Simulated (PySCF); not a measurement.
Excited-state calculation of C₄H₁₀AlNS

- system: C₄H₁₀AlNS
- method: TDA mPW1PW91/pcSseg-1, vertical, gas phase, core orbitals frozen in the response (PySCF 2.14.0)

The geometry comes from this level: GFN2-xTB. It belongs to a series of runs on one base structure; here: mPW1PW91/pcSseg-1; 12 states, TDA.

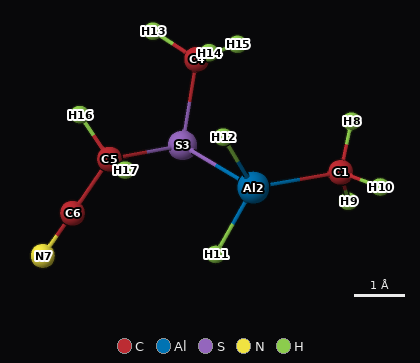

**Figure 1.** The structure (ball-and-stick view, seen at a tilt; atoms are numbered from 1 in the order of the input). Sticks mark near contacts. Bond lengths as drawn: Al–C 1.99 Å, Al–H 1.56 to 1.58 Å, Al–S 2.50 Å, C–C 1.44 Å, C–H 1.09 to 1.10 Å, C–N 1.14 Å and C–S 1.81 to 1.83 Å.

## Input file
```
{"job": {"kind": "uv", "xc": "mPW1PW91", "basis": "pcSseg-1", "nstates": 12, "ntriplets": 0, "tda": true}, "charge": 0, "multiplicity": 1}
C      2.639082    -0.820093     0.116961
Al     0.855505    -0.780051     0.999223
S     -0.516090    -0.044997    -0.963715
C     -0.012599     1.694845    -0.886093
C     -2.002184     0.020888     0.110276
C     -2.892735    -1.048946    -0.240549
N     -3.606887    -1.892504    -0.528453
H      2.974510     0.133617    -0.311908
H      2.701379    -1.556036    -0.696282
H      3.418517    -1.107651     0.833927
H     -0.067848    -2.017021     1.242429
H      0.394665     0.459353     1.867015
H     -0.828208     2.321542    -1.234806
H      0.280905     1.953759     0.130059
H      0.836223     1.796414    -1.554824
H     -2.495321     0.980884    -0.051088
H     -1.685913    -0.081973     1.157916
```

The first line tells a small driver script what to run in PySCF; the rest is the geometry in Å.

Launched with:
```bash
OMP_NUM_THREADS=1 python <driver script> task.json out
```

## What the program printed
```
coarse grid: 14856 points
cycle   1  E = -853.5741749583  dE =  4.969e-01  |g| = 5.772e-01  |ddm| = 3.649e+00
cycle   2  E = -853.3808448007  dE =  1.933e-01  |g| = 1.090e+00  |ddm| = 1.416e+00
cycle   3  E = -853.6549503424  dE = -2.741e-01  |g| = 1.919e-01  |ddm| = 9.448e-01
cycle   4  E = -853.6628692092  dE = -7.919e-03  |g| = 4.898e-02  |ddm| = 1.607e-01
cycle   5  E = -853.6634380647  dE = -5.689e-04  |g| = 8.830e-03  |ddm| = 4.975e-02
cycle   6  E = -853.6634598208  dE = -2.176e-05  |g| = 2.317e-03  |ddm| = 1.272e-02
cycle   7  E = -853.6634611268  dE = -1.306e-06  |g| = 7.625e-04  |ddm| = 3.042e-03
final grid: 133184 points
cycle   8  E = -853.7052036016  dE = -2.652e-05  |g| = 6.023e-03  |ddm| = 2.501e-02
cycle   9  E = -853.7051998460  dE =  3.756e-06  |g| = 7.171e-03  |ddm| = 1.095e-02
cycle  10  E = -853.7052124562  dE = -1.261e-05  |g| = 3.709e-04  |ddm| = 6.207e-03
cycle  11  E = -853.7052124929  dE = -3.678e-08  |g| = 9.846e-05  |ddm| = 5.861e-04
cycle  12  E = -853.7052124938  dE = -9.072e-10  |g| = 8.640e-05  |ddm| = 1.436e-04
cycle  13  E = -853.7052124954  dE = -1.573e-09  |g| = 2.003e-05  |ddm| = 6.635e-05
cycle  14  E = -853.7052124955  dE = -7.958e-11  |g| = 5.447e-06  |ddm| = 1.818e-05
```

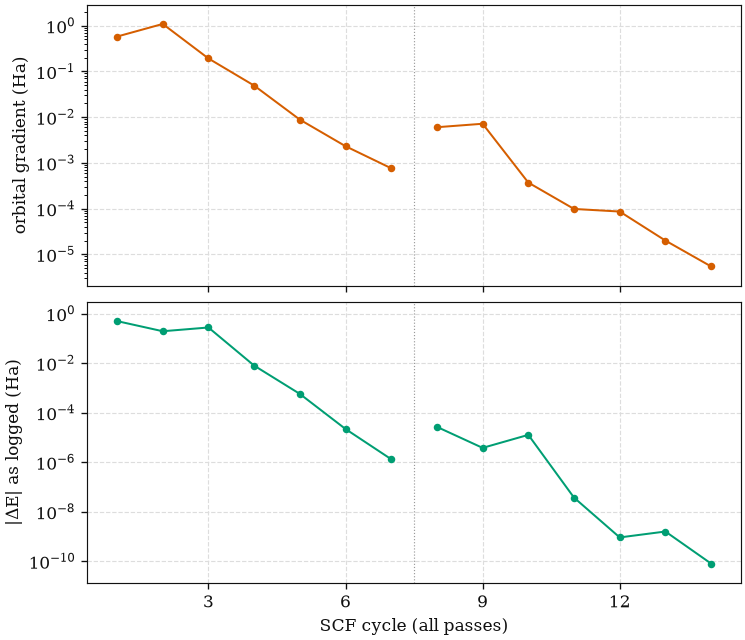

**Figure 2.** Convergence of the self-consistent field: orbital gradient and size of the energy change against the SCF cycle. The dotted line marks the change from a coarse to the final integration grid. The first 7 cycles use a coarse grid, the final grid takes over at cycle 8, and the field converges after 14 cycles in all.

```
converged SCF energy = -853.7052124955

Static polarisability (au): isotropic 90.561, principal 74.491 86.015 111.177

Singlet excitations
state   eV       nm        f      main configurations
  1   5.9514    208.3   0.00349   H->L 0.79
  2   6.1355    202.1   0.01145   H-1->L 0.91
  3   6.3607    194.9   0.00531   H-2->L 0.65, H->L 0.13, H-2->L+1 0.09
  4   6.4275    192.9   0.00713   H->L+1 0.49, H->L+2 0.33
  5   6.5562    189.1   0.02005   H-1->L+1 0.56, H-1->L+2 0.25
  6   6.6524    186.4   0.00139   H->L+2 0.53, H->L+1 0.33, H-2->L 0.09
  7   6.8017    182.3   0.00874   H-1->L+2 0.64, H-1->L+1 0.32
  8   7.0349    176.2   0.00824   H-2->L+1 0.84, H-2->L 0.08
  9   7.3558    168.6   0.00678   H-4->L 0.56, H-3->L 0.18
 10   7.4296    166.9   0.01322   H->L+3 0.72, H-1->L+3 0.14
 11   7.5785    163.6   0.02318   H-1->L+3 0.75, H->L+3 0.15
 12   7.6384    162.3   0.15917   H-2->L+2 0.76, H->L+4 0.08
```

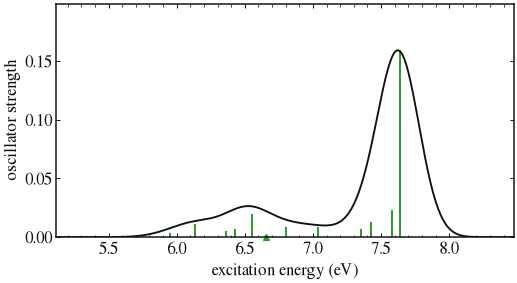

**Figure 3.** Computed excitations as sticks (degenerate states added up, dark ones marked on the axis), with a Gaussian envelope of 0.35 eV full width at half maximum, scaled to the tallest. Of the 12 states the lowest lies at 5.95 eV (f = 0.003); the strongest line is at 7.64 eV, or 162 nm (f = 0.159).

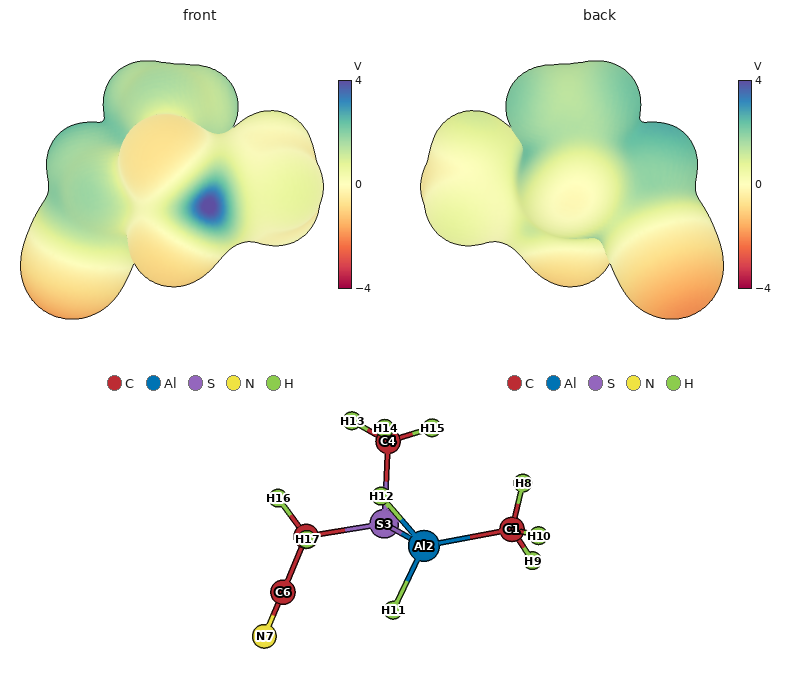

**Figure 4.** The electrostatic potential painted on the density surface at 0.004 e/bohr³, seen at a tilt and from behind; the colour scale runs from red (negative) to blue (positive). The bare structure is drawn below in the same view. A positive charge is drawn to the negative regions and a negative charge to the positive ones.

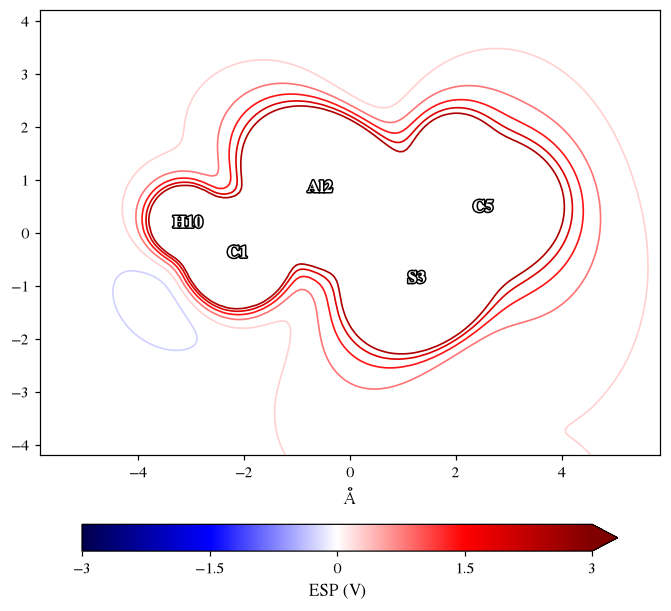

**Figure 5.** Molecular electrostatic potential on the plane of atoms C1, Al2 and S3. The section cuts through C, Al, S and H sites.

## Summary

```tsv
quantity	value
outcome	converged
total energy	−853.705212 hartree
HOMO	−7.85 eV
LUMO	−0.80 eV
dipole moment	5.09 D
mean polarisability	90.56 a.u.
lowest excitation	5.95 eV
hardware	1 CPU thread, shared host
wall time	50 s
peak memory	0.86 GiB
```

## Remarks

Settings chosen away from the usual ones: mPW1PW91/pcSseg-1; 12 states, TDA.

Hardware: one thread of Arm Neoverse N1. The machine was shared with other jobs.
